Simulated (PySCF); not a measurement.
Geometry relaxation of AlH₃F (charge −1)

- system: AlH₃F, charge −1
- method: PBE0-D3(BJ)/def2-TZVPD geometry optimisation, gas phase (PySCF 2.14.0)

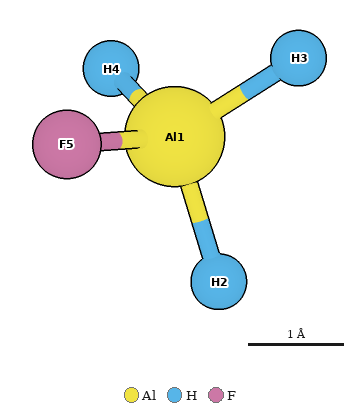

The starting structure (ball-and-stick view, seen at a tilt; atoms are numbered from 1 in the order of the input). Sticks mark near contacts. Bond lengths as drawn: Al–F 1.69 Å and Al–H 1.59 to 1.64 Å.

## Input file
```
{"job": {"xc": "PBE0", "basis": "def2-TZVPD", "d3": "d3bj", "grid": 2, "kind": "geom", "shake": 0.01}, "charge": -1, "multiplicity": 1, "parts": [{"atoms": "0-3", "charge": 0, "multiplicity": 1}, {"atoms": "4-4", "charge": -1, "multiplicity": 1}]}
Al     0.355034     0.111139    -0.301680
H     -0.720908    -0.124025    -1.507099
H     -0.217206     1.289768     0.679885
H      0.657420    -1.227953     0.499162
F      1.790721     0.658400    -1.001473
```

The first line tells a small driver script what to run in PySCF; the rest is the geometry in Å.

Launch command:
```bash
OMP_NUM_THREADS=1 python <driver script> task.json out
```

## Log
```
step   0  E = -344.01900190  max force = 0.013082
step   1  E = -344.02013394  max force = 0.002590
step   2  E = -344.02020030  max force = 0.000783
step   3  E = -344.02020419  max force = 0.000267
optimisation converged
```

## Trajectory as extended XYZ (Å, eV, eV/Å), 4 frames, from step=0 to step=3
```
5
Properties=species:S:1:pos:R:3:forces:R:3 step=0 energy=-9361.23386
Al    0.3550    0.1111   -0.3017   -0.6051   0.3589  -0.0708
H    -0.7209   -0.1240   -1.5071   -0.1183  -0.1071  -0.0930
H    -0.2172    1.2898    0.6799   -0.0268   0.0384   0.1294
H     0.6574   -1.2280    0.4992    0.0775  -0.5154   0.3146
F     1.7907    0.6584   -1.0015    0.6727   0.2252  -0.2802
5
Properties=species:S:1:pos:R:3:forces:R:3 step=1 energy=-9361.26466
Al    0.3453    0.1264   -0.3149    0.0564  -0.0689   0.0144
H    -0.7392   -0.1503   -1.5247    0.0564   0.0049   0.0372
H    -0.2261    1.2903    0.6985    0.0259  -0.0291  -0.0213
H     0.6468   -1.2731    0.5214   -0.0265   0.1332  -0.0818
F     1.8268    0.6784   -1.0096   -0.1122  -0.0400   0.0514
5
Properties=species:S:1:pos:R:3:forces:R:3 step=2 energy=-9361.26647
Al    0.3438    0.1251   -0.3138    0.0403  -0.0188  -0.0017
H    -0.7327   -0.1519   -1.5232    0.0065  -0.0008  -0.0035
H    -0.2242    1.2866    0.6984    0.0018   0.0019   0.0032
H     0.6442   -1.2644    0.5154   -0.0087   0.0281  -0.0162
F     1.8225    0.6763   -1.0061   -0.0399  -0.0104   0.0182
5
Properties=species:S:1:pos:R:3:forces:R:3 step=3 energy=-9361.26657
Al    0.3438    0.1244   -0.3134    0.0137   0.0027  -0.0050
H    -0.7297   -0.1526   -1.5251   -0.0003  -0.0006  -0.0047
H    -0.2244    1.2857    0.6991   -0.0022   0.0013   0.0024
H     0.6428   -1.2625    0.5139   -0.0022  -0.0024   0.0018
F     1.8211    0.6767   -1.0037   -0.0092  -0.0009   0.0055
```

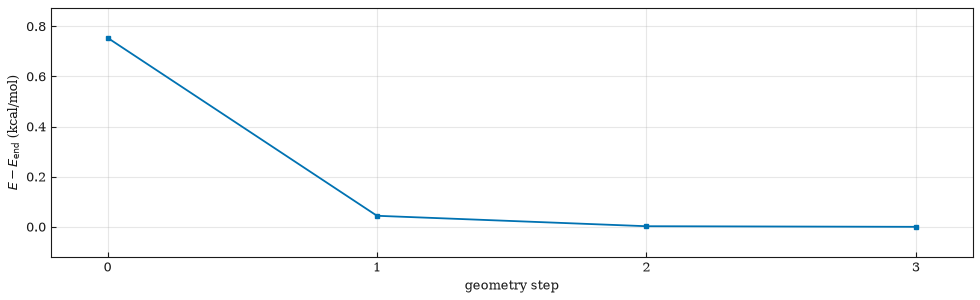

Progress of the relaxation, step by step (steps are counted from 0).

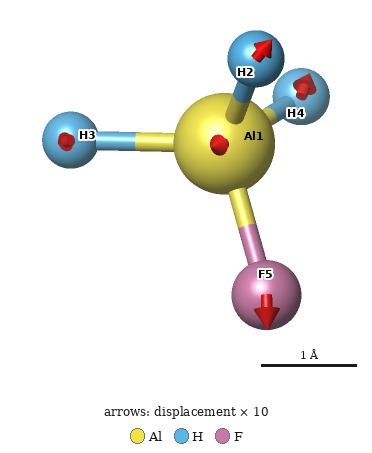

The starting structure with the displacements as red arrows, magnified 10 times (ball-and-stick view, seen at an oblique angle). The two geometries are laid on each other by the best rigid fit. The atom that moves furthest after the best rigid fit is F5 (0.038 Å). By element the largest moves are F 0.038 Å, H 0.033 Å, Al 0.025 Å. Among the contacts that change: Al1–H4 1.589 → 1.642 Å, Al1–F5 1.688 → 1.722 Å, Al1–H2 1.633 → 1.642 Å, Al1–H3 1.637 → 1.642 Å. Over 3 geometry steps the energy falls by 0.75 kcal/mol. The largest force component goes from 0.67 to 0.014 eV/Å. (Atoms are counted from 1 in the order of the input.)

## Key numbers

| quantity | value |
| --- | --- |
| outcome | converged |
| total energy | −344.020204 hartree |
| point group | C3v |
| hardware | 1 CPU thread, shared host |
| wall time | 14 s |
| peak memory | 0.41 GiB |

Hardware: one thread of Arm Neoverse N1. The machine was shared with other jobs.
